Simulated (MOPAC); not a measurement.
# CH4ClFOSi2 (charge +1): geometry relaxation (part 1 of 4)

System: CH4ClFOSi2, charge +1, multiplicity 2.
Method: MNDOD, unrestricted (MOPAC 23.2.5).

The geometry was optimised with MNDOD.

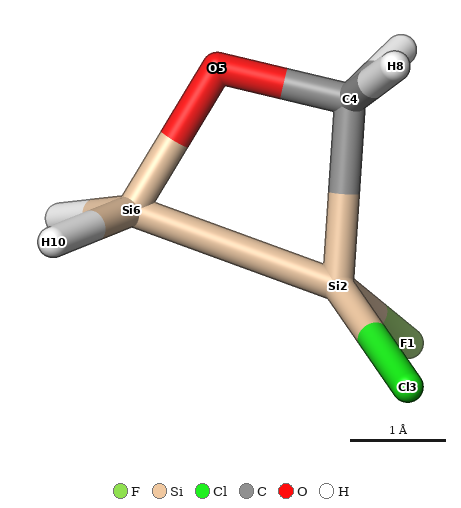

*The starting structure (stick view, seen on its broad side; atoms are numbered from 1 in the order of the input).*

**Input file (ch4clfosi2.mop)**
```
MNDOD GNORM=0.05 CYCLES=300 CHARGE=1 DISP UHF AUX(PRECISION=9) THREADS=1
job CH4ClFOSi2

F -0.518819 1 -1.824543 1 1.706168 1
Si 0.380930 1 -0.890672 1 0.636236 1
Cl 2.197701 1 -1.800769 1 0.428338 1
C -0.538010 1 -0.495095 1 -1.066676 1
O -0.588612 1 0.937077 1 -0.981318 1
Si 0.168588 1 1.409172 1 0.538535 1
H -1.575242 1 -0.916371 1 -1.146729 1
H 0.018307 1 -0.809430 1 -1.989054 1
H -0.701719 1 2.048267 1 1.449514 1
H 1.350776 1 2.170044 1 0.395254 1
```

Machine: 1 thread of Arm Neoverse N1, 16 GiB of memory available, shared host.

Launch command:
```bash
mopac ch4clfosi2.mop
```

**Log**
```
MOPAC v23.2.5
MNDOD CALCULATION RESULTS

 *  MNDOD      - The MNDOD Hamiltonian to be used
 *  UHF        - UNRESTRICTED HARTREE-FOCK CALCULATION
 *
 *
 *
 *                 CHARGE ON SYSTEM = +1
 *
 *
 *
 *  THREADS=1  - MULTI-THREADING NOT USED
 *  CYCLES=    - DO A MAXIMUM OF 300 STEPS
 *  GNORM      - EXIT WHEN GRADIENT NORM DROPS BELOW 0.050
 *  AUX        - OUTPUT AUXILIARY INFORMATION
 *  DISP       - PRINT DISPERSION AND HYDROGEN BOND ENERGIES
MNDOD GNORM=0.05 CYCLES=300 CHARGE=1 DISP UHF AUX(PRECISION=9) THREADS=1
 job CH4ClFOSi2

   ATOM   CHEMICAL          X               Y               Z
  NUMBER   SYMBOL      (ANGSTROMS)     (ANGSTROMS)     (ANGSTROMS)

     1       F         -0.51881900  *  -1.82454300  *   1.70616800  *
     2      Si          0.38093000  *  -0.89067200  *   0.63623600  *
     3      Cl          2.19770100  *  -1.80076900  *   0.42833800  *
     4       C         -0.53801000  *  -0.49509500  *  -1.06667600  *
     5       O         -0.58861200  *   0.93707700  *  -0.98131800  *
     6      Si          0.16858800  *   1.40917200  *   0.53853500  *
     7       H         -1.57524200  *  -0.91637100  *  -1.14672900  *
     8       H          0.01830700  *  -0.80943000  *  -1.98905400  *
     9       H         -0.70171900  *   2.04826700  *   1.44951400  *
    10       H          1.35077600  *   2.17004400  *   0.39525400  *

          CARTESIAN COORDINATES

    NO.       ATOM           X           Y           Z

     1         F         -0.5188     -1.8245      1.7062
     2        Si          0.3809     -0.8907      0.6362
     3        Cl          2.1977     -1.8008      0.4283
     4         C         -0.5380     -0.4951     -1.0667
     5         O         -0.5886      0.9371     -0.9813
     6        Si          0.1686      1.4092      0.5385
     7         H         -1.5752     -0.9164     -1.1467
     8         H          0.0183     -0.8094     -1.9891
     9         H         -0.7017      2.0483      1.4495
    10         H          1.3508      2.1700      0.3953

           Empirical Formula: C H4 O F Si2 Cl  =    10 atoms

      MOLECULAR POINT GROUP   :   C1

          UHF CALCULATION, NO. OF ALPHA ELECTRONS =   18
                           NO. OF BETA  ELECTRONS =   17

          Geometry optimization using EF

          DIAGONAL MATRIX USED AS START HESSIAN
```

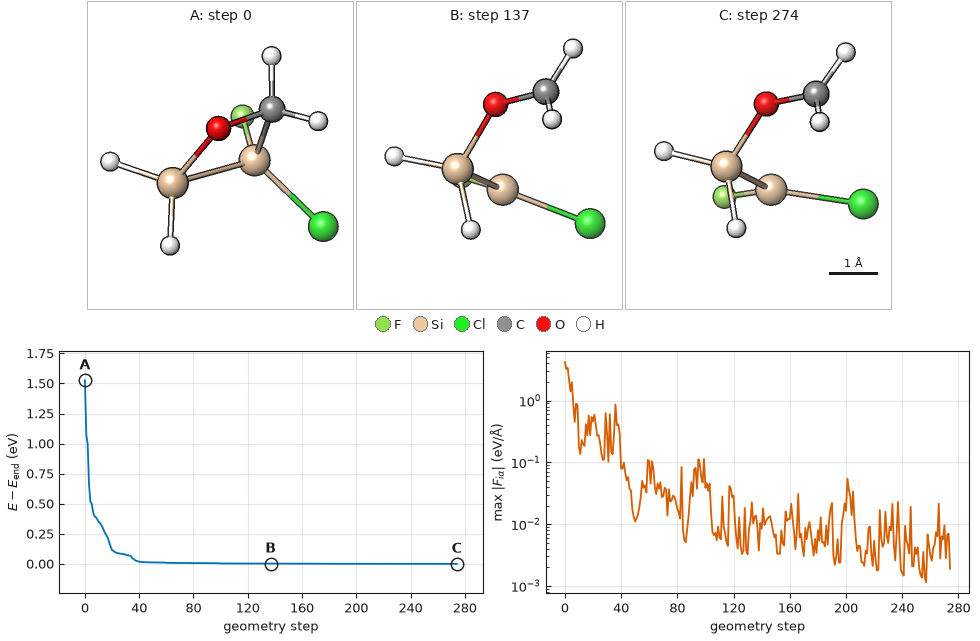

*Frames of the relaxation (ball-and-stick view, seen at a tilt) above the curves, on which the letters mark them (steps are counted from 0).*

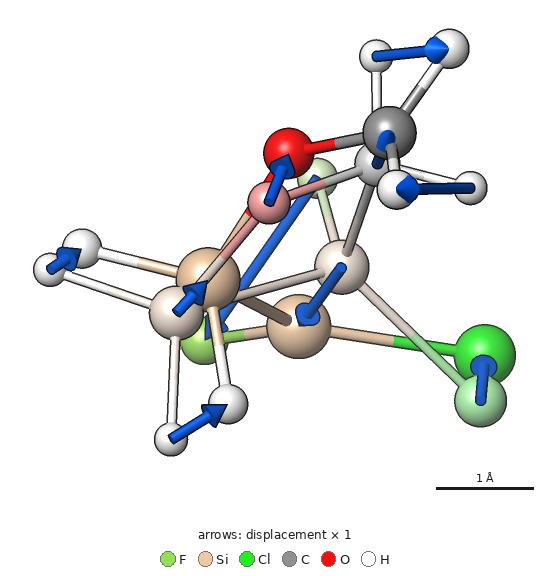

*Start (faint) and end (solid) with the displacements as blue arrows, at true length (ball-and-stick view, seen at a tilt). The two geometries are laid on each other by the best rigid fit.*

The energy falls by 1.525 eV in 274 geometry steps. Largest force component: 4.2 eV/Å at the start, 0.0019 eV/Å at the end. F1 moves most after the best rigid fit: 2.22 Å. Largest moves by element: F 2.22 Å, H 1.73 Å, C 1.21 Å, Si 1.18 Å, Cl 0.99 Å, O 0.74 Å. Among the contacts that change: Si2–C4 1.975 → 4.300 Å, Si2–Si6 2.312 → 2.432 Å, O5–Si6 1.762 → 1.679 Å, C4–O5 1.436 → 1.362 Å. Bonds break: Si2–C4 (1.98 → 4.30 Å). Among the angles that change: C4–O5–Si6 107.7° → 137.8°, Si2–Si6–O5 79.0° → 108.1°, Si2–Si6–H10 117.6° → 95.9°. (Atoms are counted from 1 in the order of the input.)

```
 CYCLE:     1 TIME:   0.023 TIME LEFT:  2.00D  GRAD.:   168.886 HEAT:  78.62519
 CYCLE:     2 TIME:   0.016 TIME LEFT:  2.00D  GRAD.:   176.135 HEAT:  68.18459
 CYCLE:     3 TIME:   0.016 TIME LEFT:  2.00D  GRAD.:   158.195 HEAT:  66.48292
 CYCLE:     4 TIME:   0.016 TIME LEFT:  2.00D  GRAD.:   109.501 HEAT:  58.71098
 CYCLE:     5 TIME:   0.023 TIME LEFT:  2.00D  GRAD.:    65.610 HEAT:  55.40381
 CYCLE:     6 TIME:   0.016 TIME LEFT:  2.00D  GRAD.:    93.379 HEAT:  54.94617
 CYCLE:     7 TIME:   0.023 TIME LEFT:  2.00D  GRAD.:    48.076 HEAT:  53.40889
 CYCLE:     8 TIME:   0.008 TIME LEFT:  2.00D  GRAD.:    29.035 HEAT:  52.61999
 CYCLE:     9 TIME:   0.016 TIME LEFT:  2.00D  GRAD.:    37.632 HEAT:  52.39459
 CYCLE:    10 TIME:   0.008 TIME LEFT:  2.00D  GRAD.:    40.106 HEAT:  52.04403
[... 255 lines of further cycles ...]
 CYCLE:   266 TIME:   0.008 TIME LEFT:  2.00D  GRAD.:     0.306 HEAT:  43.45190
 CYCLE:   267 TIME:   0.016 TIME LEFT:  2.00D  GRAD.:     0.941 HEAT:  43.45334
 CYCLE:   268 TIME:   0.008 TIME LEFT:  2.00D  GRAD.:     0.124 HEAT:  43.45204
 CYCLE:   269 TIME:   0.016 TIME LEFT:  2.00D  GRAD.:     0.239 HEAT:  43.45212
 CYCLE:   270 TIME:   0.016 TIME LEFT:  2.00D  GRAD.:     0.210 HEAT:  43.45218
 CYCLE:   271 TIME:   0.016 TIME LEFT:  2.00D  GRAD.:     0.357 HEAT:  43.45250
 CYCLE:   272 TIME:   0.008 TIME LEFT:  2.00D  GRAD.:     0.129 HEAT:  43.45231
 CYCLE:   273 TIME:   0.016 TIME LEFT:  2.00D  GRAD.:     0.337 HEAT:  43.45201
 CYCLE:   274 TIME:   0.016 TIME LEFT:  2.00D  GRAD.:     0.281 HEAT:  43.45193
 CYCLE:   275 TIME:   0.008 TIME LEFT:  2.00D  GRAD.:     0.089 HEAT:  43.45188

 HEAT OF FORMATION IS ESSENTIALLY STATIONARY

 -------------------------------------------------------------------------------
 MNDOD GNORM=0.05 CYCLES=300 CHARGE=1 DISP UHF AUX(PRECISION=9) THREADS=1
 job CH4ClFOSi2

     GEOMETRY OPTIMISED USING EIGENVECTOR FOLLOWING (EF).
     SCF FIELD WAS ACHIEVED

                              MNDOD CALCULATION

          FINAL HEAT OF FORMATION =         43.45188 KCAL/MOL =     181.80266 KJ/MOL

          TOTAL ENERGY            =     -32705.63447 KCAL/MOL = ELECTRONIC ENERGY + CORE-CORE REPULSION
          ENERGY OF ATOMS         =      32749.08635 KCAL/MOL
                              SUM =         43.45188 KCAL/MOL
          DISPERSION ENERGY       =          0.00000 KCAL/MOL
                              SUM =         43.45188 KCAL/MOL = FINAL HEAT OF FORMATION

          TOTAL ENERGY            =      -1418.22273 EV
          ELECTRONIC ENERGY       =      -3956.91542 EV
          CORE-CORE REPULSION     =       2538.69269 EV
          COSMO AREA              =        164.46 SQUARE ANGSTROMS
          COSMO VOLUME            =        162.72 CUBIC ANGSTROMS

          GRADIENT NORM           =          0.08910          =       0.02818 PER ATOM
          IONIZATION POTENTIAL    =         13.454991 EV
          ALPHA SOMO LUMO (EV)    =        -13.455 -6.792
          BETA  SOMO LUMO (EV)    =        -16.576 -6.779
          NO. OF ALPHA ELECTRONS  =         18
          NO. OF BETA  ELECTRONS  =         17
          MOLECULAR WEIGHT        =        142.6644         POINT GROUP:  C1

          MOLECULAR DIMENSIONS (Angstroms)

            Atom       Atom       Distance
            H     8    F     1     6.44955
            H     9   Cl     3     4.72497
            H     7    H    10     3.51808

          SCF CALCULATIONS        =        288

          WALL-CLOCK TIME         =      3.555 SECONDS
          COMPUTATION TIME        =      3.209 SECONDS

   ATOM   CHEMICAL          X               Y               Z
  NUMBER   SYMBOL      (ANGSTROMS)     (ANGSTROMS)     (ANGSTROMS)

     1       F          0.38721453  *  -1.42860773  *   2.90682795  *
     2      Si          0.72135836  *  -1.00764882  *   1.34250918  *
     3      Cl          1.98298801  *  -2.25772453  *   0.45161260  *
     4       C         -0.62461396  *   0.55979325  *  -2.42898472  *
     5       O         -0.95563336  *   0.55629767  *  -1.10830355  *
     6      Si         -0.24846729  *   0.99031121  *   0.35141620  *
     7       H         -1.04184925  *  -0.25013851  *  -3.02452609  *
     8       H         -0.11649885  *   1.42278009  *  -2.85620626  *
     9       H         -1.18457168  *   1.27305915  *   1.35823332  *
    10       H          0.94059230  *   1.74206692  *   0.34890337  *

                             CARTESIAN COORDINATES

   1    F        0.387214532    -1.428607728     2.906827953
   2   Si        0.721358358    -1.007648823     1.342509180
   3   Cl        1.982988008    -2.257724527     0.451612604
   4    C       -0.624613962     0.559793253    -2.428984722
   5    O       -0.955633359     0.556297671    -1.108303548
   6   Si       -0.248467287     0.990311210     0.351416195
   7    H       -1.041849247    -0.250138513    -3.024526093
   8    H       -0.116498848     1.422780085    -2.856206264
   9    H       -1.184571683     1.273059147     1.358233320
  10    H        0.940592296     1.742066918     0.348903366

           Empirical Formula: C H4 O F Si2 Cl  =    10 atoms

      MOLECULAR POINT GROUP   :   C1

          ALPHA EIGENVALUES
 -50.69762 -48.03116 -31.87977 -26.25974 -24.47778 -23.08046 -22.29543 -22.02395
 -21.91245 -21.33400 -20.58760 -19.90877 -18.91171 -17.96933 -17.80805 -17.24946
 -16.63662 -13.45499  -6.79180  -5.76758  -4.06595  -3.58128  -3.17114  -2.55416
  -1.90661  -0.02378   0.54124   1.34798   5.89290   6.33287   6.79530   7.07492
   7.43482   7.93149   8.18420   8.88058   9.56893  10.18399  14.38190  14.51079
  14.64410  14.93100  14.93555

           BETA EIGENVALUES
 -50.69099 -47.70171 -30.67698 -26.24653 -24.30687 -23.05004 -22.27114 -21.98985
 -21.84215 -21.16641 -20.26523 -19.76768 -18.82775 -17.96666 -17.78043 -17.15816
 -16.57554  -6.77897  -5.80146  -4.06848  -3.54078  -3.16119  -2.84774  -2.36775
  -1.83243   0.59162   0.98234   1.82666   5.90126   6.34635   6.80780   7.08726
   7.45264   7.94464   8.20063   8.89769   9.60185  10.20211  14.38590  14.51347
  14.64655  14.93125  14.93594

              NET ATOMIC CHARGES AND DIPOLE CONTRIBUTIONS

  ATOM NO.   TYPE          CHARGE      No. of ELECS.   s-Pop       p-Pop       d-Pop
    1          F          -0.168709        7.1687     1.81992     5.34879
    2         Si           0.522342        3.4777     1.30616     1.73129     0.44021
    3         Cl           0.112891        6.8871     1.94709     4.91718     0.02284
    4          C           0.061999        3.9380     1.27323     2.66477
    5          O          -0.395899        6.3959     1.72838     4.66752
    6         Si           1.054365        2.9456     1.00616     1.61739     0.32209
    7          H           0.113076        0.8869     0.88692
    8          H           0.092523        0.9075     0.90748
    9          H          -0.183412        1.1834     1.18341
   10          H          -0.209176        1.2092     1.20918
 DIPOLE           X         Y         Z       TOTAL
 POINT-CHG.     0.178     2.111    -2.317     3.139
 HYBRID         0.160    -0.437     0.810     0.934
 SUM            0.338     1.674    -1.507     2.278

          ATOMIC ORBITAL ELECTRON POPULATIONS

     Atom    s        px        py        pz      x^2-y^2     xz        z^2       yz        xy
    1  F   1.81992   1.84691   1.85508   1.64680
    2 Si   1.30616   0.47158   0.70566   0.55404   0.07283   0.09415   0.12458   0.10316   0.04550
    3 Cl   1.94709   1.57218   1.60629   1.73871   0.00341   0.00495   0.00388   0.00391   0.00669
    4  C   1.27323   1.00930   0.96666   0.68882
    5  O   1.72838   1.66098   1.77645   1.23009
    6 Si   1.00616   0.60001   0.48232   0.53506   0.03343   0.08584   0.07135   0.07745   0.05403
    7  H   0.88692
    8  H   0.90748
    9  H   1.18341
   10  H   1.20918

                    (SZ)    =    0.500000
                    (S**2)  =    0.756894

          ATOMIC ORBITAL SPIN POPULATIONS

    Atom   Total    s     px     py     pz   x^2-y^2  xz     z^2    yz     xy
         Atomic
    1  F  0.0014  0.000 -0.000  0.001  0.001
    2 Si  0.0131  0.010 -0.001  0.005 -0.001  0.000 -0.000  0.000 -0.000  0.000
    3 Cl  0.0016  0.000  0.000  0.002 -0.000  0.000  0.000  0.000  0.000 -0.000
    4  C  1.0424  0.056  0.686  0.256  0.045
    5  O  0.0236  0.003  0.023  0.015 -0.017
    6 Si  0.0198  0.007 -0.001  0.009  0.005  0.001 -0.000 -0.001  0.000 -0.000
    7  H -0.0509 -0.051
    8  H -0.0494 -0.049
    9  H -0.0026 -0.003
   10  H  0.0010  0.001

 *                    *
 * JOB ENDED NORMALLY *
 *                    *

 TOTAL JOB TIME:             3.56 SECONDS

 == MOPAC DONE ==
```

**Trajectory as extended XYZ (Å, eV, eV/Å), 78 of the 275 frames kept, from step=0 to step=274**
```
10
Properties=species:S:1:pos:R:3:forces:R:3 step=0 energy=3.40951
F    -0.5188   -1.8245    1.7062    0.2353   0.6010  -0.4467
Si    0.3809   -0.8907    0.6362    1.9389  -4.2189   2.2321
Cl    2.1977   -1.8008    0.4283   -0.9698   0.6965   0.0698
C    -0.5380   -0.4951   -1.0667   -1.2069   2.6034  -1.9779
O    -0.5886    0.9371   -0.9813    0.0110  -0.8613  -0.1484
Si    0.1686    1.4092    0.5385   -0.5968   3.0676  -0.6979
H    -1.5752   -0.9164   -1.1467   -0.2003  -0.3715   0.6278
H     0.0183   -0.8094   -1.9891    0.6171  -0.2812   0.1690
H    -0.7017    2.0483    1.4495   -0.0228  -0.6186   0.1448
H     1.3508    2.1700    0.3953    0.1944  -0.6169   0.0273
10
Properties=species:S:1:pos:R:3:forces:R:3 step=4 energy=2.40254
F    -0.5555   -1.8986    1.7461    0.0986   0.0877  -0.1664
Si    0.4541   -0.9263    0.8609    1.4102  -0.3193   0.2260
Cl    2.2235   -1.8366    0.3808   -1.1996   0.5367   0.3176
C    -0.6110   -0.3775   -1.2711   -0.8380  -1.1812  -0.0217
O    -0.5865    0.9445   -1.0364    0.2683   1.0164   0.4784
Si    0.1334    1.4778    0.5009    0.1153  -0.1135  -0.2030
H    -1.5782   -0.9239   -1.0779    0.3833   0.3087  -0.1827
H     0.0562   -0.8079   -2.0374    0.0988   0.1471  -0.1926
H    -0.7143    2.0068    1.4857   -0.0939  -0.1618  -0.1882
H     1.3775    2.1411    0.3849   -0.2432  -0.3208  -0.0673
10
Properties=species:S:1:pos:R:3:forces:R:3 step=7 energy=2.28182
F    -0.5605   -1.9127    1.7194    0.4070   0.4182  -0.2534
Si    0.5069   -0.9007    0.9313    0.1975  -0.4535   0.2896
Cl    2.1942   -1.8299    0.3737   -0.3495   0.1681   0.1972
C    -0.6373   -0.3823   -1.2987    0.1714  -0.1017  -0.1541
O    -0.5840    0.9505   -1.0338    0.1664   0.0890   0.3753
Si    0.1355    1.4600    0.4945   -0.0803  -0.1339  -0.4484
H    -1.5837   -0.9160   -1.1012   -0.1176   0.0423  -0.1272
H     0.0618   -0.7877   -2.0616   -0.2411   0.1891   0.0759
H    -0.7216    1.9857    1.4557   -0.1783  -0.0506   0.0547
H     1.3712    2.1077    0.3676    0.0245  -0.1669  -0.0095
10
Properties=species:S:1:pos:R:3:forces:R:3 step=11 energy=2.22450
F    -0.5519   -1.9014    1.7138    0.0858   0.1016   0.0889
Si    0.5517   -0.8865    1.0090    0.0631  -0.0814  -0.0326
Cl    2.1774   -1.8362    0.3681    0.0589  -0.0110   0.1370
C    -0.6543   -0.3710   -1.3584   -0.0422  -0.1202  -0.1086
O    -0.5884    0.9453   -1.0149   -0.0260   0.0158  -0.0453
Si    0.1257    1.4447    0.4827    0.0257  -0.0341  -0.0134
H    -1.6050   -0.9030   -1.1844   -0.0005   0.0785  -0.1027
H     0.0473   -0.7416   -2.1257   -0.1346   0.1323   0.0124
H    -0.7393    1.9539    1.4520   -0.0626  -0.0166   0.0229
H     1.3787    2.0562    0.3591    0.0324  -0.0650   0.0414
10
Properties=species:S:1:pos:R:3:forces:R:3 step=14 energy=2.16095
F    -0.5196   -1.8476    1.8013    0.0521  -0.0533   0.0966
Si    0.6047   -0.8903    1.0550   -0.0266  -0.0082   0.0120
Cl    2.1972   -1.8718    0.3928    0.0509  -0.0298   0.1112
C    -0.7057   -0.3188   -1.5083   -0.0631   0.0603   0.0128
O    -0.6162    0.9468   -1.0061   -0.0343  -0.0731  -0.0948
Si    0.1009    1.4069    0.4864    0.0908  -0.1466  -0.0262
H    -1.6597   -0.8543   -1.3990    0.0368   0.1383  -0.0098
H     0.0031   -0.6187   -2.2905   -0.0249   0.1225  -0.0004
H    -0.7779    1.8942    1.4674    0.1033  -0.0283  -0.0977
H     1.3974    1.9557    0.4165   -0.1851   0.0183  -0.0037
10
Properties=species:S:1:pos:R:3:forces:R:3 step=18 energy=2.05942
F    -0.3832   -1.7776    2.1134    0.2772  -0.0617  -0.1059
Si    0.6779   -0.9567    1.1361   -0.2430  -0.1571   0.2222
Cl    2.2776   -1.9523    0.5163   -0.0888  -0.0218   0.1172
C    -0.8459   -0.0801   -1.8702    0.1529   0.0547  -0.2056
O    -0.7088    0.9915   -1.0513    0.1570   0.1834   0.2303
Si    0.0564    1.2508    0.4393   -0.2064   0.1127  -0.0408
H    -1.8051   -0.5886   -1.8702   -0.2255  -0.1255  -0.0125
H    -0.1294   -0.1845   -2.6851    0.0390  -0.0489  -0.0909
H    -0.8265    1.7257    1.4191    0.0584  -0.0679   0.0828
H     1.3572    1.7702    0.4930    0.0792   0.1322  -0.1969
```
